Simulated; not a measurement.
# The band structure of In₂S₂ 3 layers in an electric field

In₂S₂ 3 layers, a = 3.879 Å in the plane. A PBE calculation by the program (a plane-wave cutoff of 420 eV and 12 × 12 × 1 k-points). The field stands at right angles to the layer. Each panel has its zero at its own valence-band top.

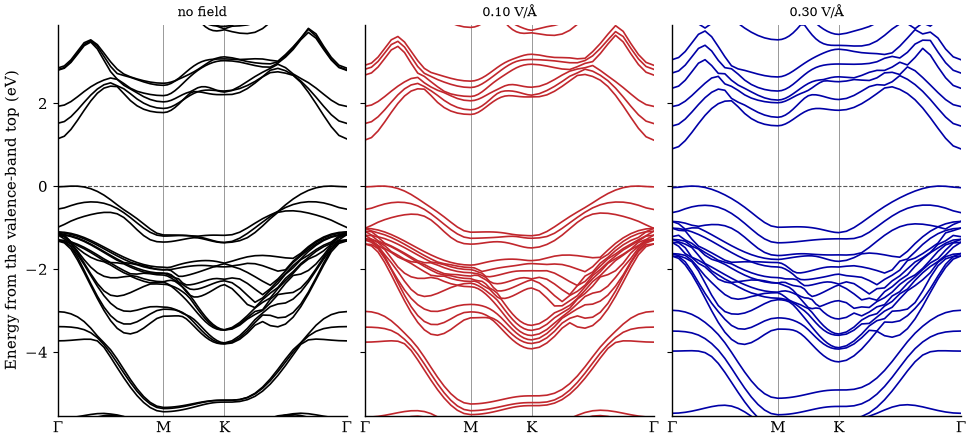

| field | gap on the path (eV) | smallest vertical gap (eV) | valence top | conduction bottom |
| --- | --- | --- | --- | --- |
| no field | 1.14 | 1.16 | between Γ and K (about 12 % of the way from Γ) | Γ |
| 0.10 V/Å | 1.11 | 1.13 | between Γ and K (about 12 % of the way from Γ) | Γ |
| 0.30 V/Å | 0.90 | 0.94 | between Γ and M (about 19 % of the way from Γ) | Γ |

The gap on this path is largest with no field, 1.14 eV, and smallest with 0.30 V/Å, 0.90 eV. Gaps from PBE tend to fall short of measured ones, often by a third or more. Spin–orbit coupling is left out.

What the underlying runs cost (PBE-D3(BJ), InS, 12 atoms, k-mesh 12×12×1, cutoff 420 eV), all on 4 threads of Intel Xeon at 2.50GHz (Skylake/Cascade Lake), shared host:

| run | runs | wall time |
| --- | --- | --- |
| SCF, bands and DOS | 1 | 85 s |
| SCF and bands | 2 | 84 to 90 s each |
